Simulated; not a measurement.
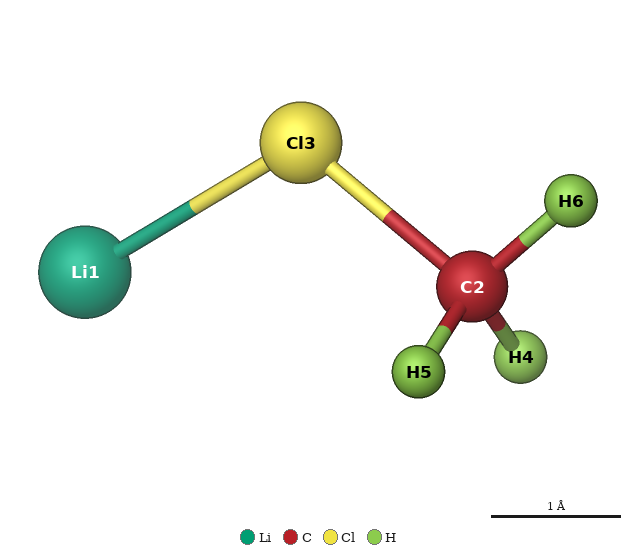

The species has charge +1 and is a spin singlet. The computed structure is the end point of a PBE-D4/def2-SVP optimisation. No frequency run is at hand to confirm it as a minimum.

List the bonds and their lengths.

```
   bond  length (Å)
Li1–Cl3       2.279
 C2–Cl3       1.833
  C2–H4       1.103
  C2–H5       1.103
  C2–H6       1.103
```

Run time: the calculation behind this (6 atoms in its input) needed 8 s (wall time) on 2 threads of Intel Xeon Platinum 8488C. The host was shared, so the time is rough. The program was a development build.
